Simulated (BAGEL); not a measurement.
# C4H8O2 (butyric acid) at HF/3-21G (density fitting with cc-pvqz-jkfit)

What is the energy change on altering one bond length of C4H8O2 (butyric acid) at HF/3-21G (density fitting with cc-pvqz-jkfit)? 

Program for the calculation: BAGEL 1.2.2.

### Step 1. The molecule

The species is C4H8O2 (14 atoms), meant as a singlet with charge 0. As SMILES, `CCCC(=O)O`. The coordinates come from a PBE0-D4/def2-TZVP relaxation. This is one conformer, not always the lowest.

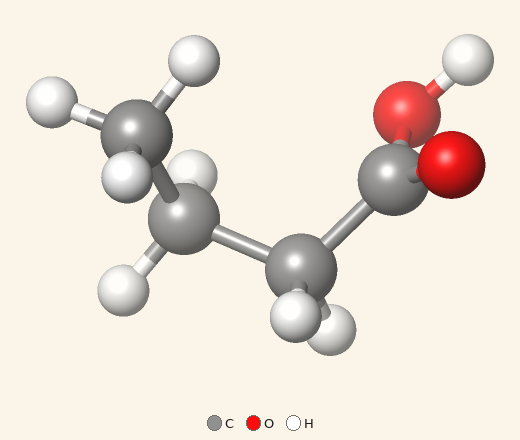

Viewed from a chosen angle; carbon grey, oxygen red, hydrogen white.

### Step 2. A single-point energy at HF/3-21G (density fitting with cc-pvqz-jkfit)

Input file job.json:

```json
{ "bagel" : [

{
  "title" : "molecule",
  "basis" : "3-21g",
  "df_basis" : "cc-pvqz-jkfit",
  "angstrom" : "true",
  "geometry" : [
    { "atom" : "C", "xyz" : [   -0.645840,    0.993790,    1.157890 ] },
    { "atom" : "C", "xyz" : [   -0.617450,    0.806450,   -0.349040 ] },
    { "atom" : "C", "xyz" : [   -0.402320,   -0.647170,   -0.763400 ] },
    { "atom" : "C", "xyz" : [    0.897730,   -1.217930,   -0.275680 ] },
    { "atom" : "O", "xyz" : [    1.025050,   -2.205320,    0.395840 ] },
    { "atom" : "O", "xyz" : [    1.954130,   -0.488310,   -0.683910 ] },
    { "atom" : "H", "xyz" : [    0.301560,    0.696100,    1.615410 ] },
    { "atom" : "H", "xyz" : [   -1.434980,    0.392190,    1.616680 ] },
    { "atom" : "H", "xyz" : [   -0.824700,    2.038310,    1.420850 ] },
    { "atom" : "H", "xyz" : [   -1.562220,    1.146200,   -0.783220 ] },
    { "atom" : "H", "xyz" : [    0.169050,    1.424920,   -0.788950 ] },
    { "atom" : "H", "xyz" : [   -0.405690,   -0.724650,   -1.855400 ] },
    { "atom" : "H", "xyz" : [   -1.195280,   -1.288560,   -0.376750 ] },
    { "atom" : "H", "xyz" : [    2.740960,   -0.925980,   -0.330330 ] }
  ]
},
{ "title" : "hf" },
{ "title" : "print", "file" : "orbitals.molden", "orbitals" : "true" }

]}
```

Run with:

```console
$ BAGEL_NUM_THREADS=1 BAGEL job.json > job.out
```

Log:

```text
* using 1 threads per process

  ===============================================================
  ===============================================================

  *** Geometry ***

  { "atom" : "C", "xyz" : [     -1.220461,      1.877991,      2.188095 ] },
  { "atom" : "C", "xyz" : [     -1.166811,      1.523970,     -0.659590 ] },
  { "atom" : "C", "xyz" : [     -0.760275,     -1.222974,     -1.442617 ] },
  { "atom" : "C", "xyz" : [      1.696464,     -2.301554,     -0.520960 ] },
  { "atom" : "O", "xyz" : [      1.937064,     -4.167451,      0.748029 ] },
  { "atom" : "O", "xyz" : [      3.692771,     -0.922772,     -1.292403 ] },
  { "atom" : "H", "xyz" : [      0.569866,      1.315438,      3.052682 ] },
  { "atom" : "H", "xyz" : [     -2.711719,      0.741132,      3.055082 ] },
  { "atom" : "H", "xyz" : [     -1.558457,      3.851848,      2.685017 ] },
  { "atom" : "H", "xyz" : [     -2.952168,      2.166004,     -1.480071 ] },
  { "atom" : "H", "xyz" : [      0.319458,      2.692709,     -1.490899 ] },
  { "atom" : "H", "xyz" : [     -0.766643,     -1.369390,     -3.506198 ] },
  { "atom" : "H", "xyz" : [     -2.258752,     -2.435025,     -0.711954 ] },
  { "atom" : "H", "xyz" : [      5.179664,     -1.749849,     -0.624233 ] },

  Number of auxiliary basis functions:     1044

  Since a DF basis is specified, we compute 2- and 3-index integrals:
    o Being stored without compression. Storage requirement is 0.041 GB

  Number of basis functions:       70
  Number of electrons      :       48

    * METHOD: MOLECULE                             1.34

  *** RHF ***

  === Nuclear Repulsion ===
   245.5949266165

      * DIIS with orbital gradients will be used.

  === RHF iteration (3-21g) ===
      0       -303.96606273          0.02305272           0.21
      1       -304.10959624          0.01404163           0.21
      2       -304.16943283          0.00211986           0.21
      3       -304.17169945          0.00105718           0.20
      4       -304.17217821          0.00023002           0.21
      5       -304.17225357          0.00011590           0.21
      6       -304.17226648          0.00004992           0.20
      7       -304.17227011          0.00001107           0.21
      8       -304.17227019          0.00000510           0.21
      9       -304.17227020          0.00000192           0.21
     10       -304.17227020          0.00000078           0.21
     11       -304.17227020          0.00000018           0.21
     12       -304.17227020          0.00000009           0.21
     13       -304.17227020          0.00000004           0.21
     14       -304.17227020          0.00000002           0.21
     15       -304.17227020          0.00000001           0.21
    * SCF iteration converged.

    * Permanent dipole moment:
           (    0.070994,    -0.586746,     0.317874) a.u.

    * METHOD: HF                                   3.69

    * METHOD: PRINT                                0.01

  ===============================================================
```

It took 5.4 s on 1 thread of Arm Neoverse V2, shared host; peak memory 0.19 GiB.

### Step 3. The distorted shape, same level

Input file input.json:

```json
{ "bagel": [

{
  "title": "molecule",
  "basis": "3-21g",
  "df_basis": "cc-pvqz-jkfit",
  "angstrom": true,
  "geometry": [
    { "atom": "C", "xyz": [      -1.035827,       1.165006,       1.011584 ] },
    { "atom": "C", "xyz": [      -1.007437,       0.977666,      -0.495346 ] },
    { "atom": "C", "xyz": [      -0.792307,      -0.475954,      -0.909706 ] },
    { "atom": "C", "xyz": [       0.897730,      -1.217930,      -0.275680 ] },
    { "atom": "O", "xyz": [       1.025050,      -2.205320,       0.395840 ] },
    { "atom": "O", "xyz": [       1.954130,      -0.488310,      -0.683910 ] },
    { "atom": "H", "xyz": [      -0.088427,       0.867316,       1.469104 ] },
    { "atom": "H", "xyz": [      -1.824967,       0.563406,       1.470374 ] },
    { "atom": "H", "xyz": [      -1.214687,       2.209526,       1.274544 ] },
    { "atom": "H", "xyz": [      -1.952207,       1.317416,      -0.929526 ] },
    { "atom": "H", "xyz": [      -0.220937,       1.596136,      -0.935256 ] },
    { "atom": "H", "xyz": [      -0.795677,      -0.553434,      -2.001706 ] },
    { "atom": "H", "xyz": [      -1.585267,      -1.117344,      -0.523056 ] },
    { "atom": "H", "xyz": [       2.740960,      -0.925980,      -0.330330 ] }
  ]
},

{
  "title": "hf",
  "charge": 0
},

{
  "title": "print",
  "file": "orbitals.molden",
  "orbitals": true
}

]}
```

Run with:

```console
$ BAGEL_NUM_THREADS=1 BAGEL input.json > input.out
```

Log:

```text
* using 1 threads per process

  ===============================================================
  ===============================================================

  *** Geometry ***

  { "atom" : "C", "xyz" : [     -1.957429,      2.201542,      1.911617 ] },
  { "atom" : "C", "xyz" : [     -1.903780,      1.847521,     -0.936068 ] },
  { "atom" : "C", "xyz" : [     -1.497243,     -0.899423,     -1.719095 ] },
  { "atom" : "C", "xyz" : [      1.696464,     -2.301554,     -0.520960 ] },
  { "atom" : "O", "xyz" : [      1.937064,     -4.167451,      0.748029 ] },
  { "atom" : "O", "xyz" : [      3.692771,     -0.922772,     -1.292403 ] },
  { "atom" : "H", "xyz" : [     -0.167103,      1.638990,      2.776204 ] },
  { "atom" : "H", "xyz" : [     -3.448688,      1.064683,      2.778604 ] },
  { "atom" : "H", "xyz" : [     -2.295426,      4.175399,      2.408539 ] },
  { "atom" : "H", "xyz" : [     -3.689137,      2.489555,     -1.756550 ] },
  { "atom" : "H", "xyz" : [     -0.417510,      3.016260,     -1.767378 ] },
  { "atom" : "H", "xyz" : [     -1.503612,     -1.045839,     -3.782676 ] },
  { "atom" : "H", "xyz" : [     -2.995720,     -2.111474,     -0.988433 ] },
  { "atom" : "H", "xyz" : [      5.179664,     -1.749849,     -0.624233 ] },

  Number of auxiliary basis functions:     1044

  Since a DF basis is specified, we compute 2- and 3-index integrals:
    o Being stored without compression. Storage requirement is 0.041 GB

  Number of basis functions:       70
  Number of electrons      :       48

    * METHOD: MOLECULE                             1.32

  *** RHF ***

  === Nuclear Repulsion ===
   232.3199235290

      * DIIS with orbital gradients will be used.

  === RHF iteration (3-21g) ===
      0       -303.90578891          0.02353270           0.21
      1       -304.04356435          0.01513451           0.21
      2       -304.11272568          0.00227318           0.21
      3       -304.11523477          0.00111190           0.20
      4       -304.11577923          0.00024530           0.20
      5       -304.11586728          0.00011728           0.20
      6       -304.11588212          0.00005079           0.20
      7       -304.11588585          0.00001290           0.20
      8       -304.11588597          0.00000608           0.21
      9       -304.11588598          0.00000235           0.21
     10       -304.11588599          0.00000098           0.21
     11       -304.11588599          0.00000031           0.20
     12       -304.11588599          0.00000013           0.20
     13       -304.11588599          0.00000006           0.20
     14       -304.11588599          0.00000003           0.20
     15       -304.11588599          0.00000001           0.21
     16       -304.11588599          0.00000000           0.20
    * SCF iteration converged.

    * Permanent dipole moment:
           (    0.168327,    -0.630685,     0.339979) a.u.

    * METHOD: HF                                   3.85

    * METHOD: PRINT                                0.01

  ===============================================================
```

Run time: 5.4 s. Hardware: 1 thread of Arm Neoverse V2, shared host; peak memory 0.19 GiB.

### Step 4. Results

At HF/3-21G (density fitting with cc-pvqz-jkfit):

```
                                                         quantity          value
                                        first shape: total energy  -304.17227 Eh
                                       first shape: dipole moment         1.71 D
                                         first shape: HOMO energy      -11.76 eV
                                         first shape: LUMO energy        5.05 eV
                                       first shape: HOMO–LUMO gap       16.81 eV
                                    distorted shape: total energy  -304.11589 Eh
                                   distorted shape: dipole moment         1.87 D
                                     distorted shape: HOMO energy      -10.70 eV
                                     distorted shape: LUMO energy        5.15 eV
                                   distorted shape: HOMO–LUMO gap       15.86 eV
energy change with the C3–C4 bond stretched from 1.501 to 1.952 Å       1.534 eV
```

In words: With the C3–C4 bond stretched from 1.501 to 1.952 Å the energy rises by 1.53 eV (148 kJ/mol). The first shape isn't relaxed at this level, so the change isn't measured from a minimum.
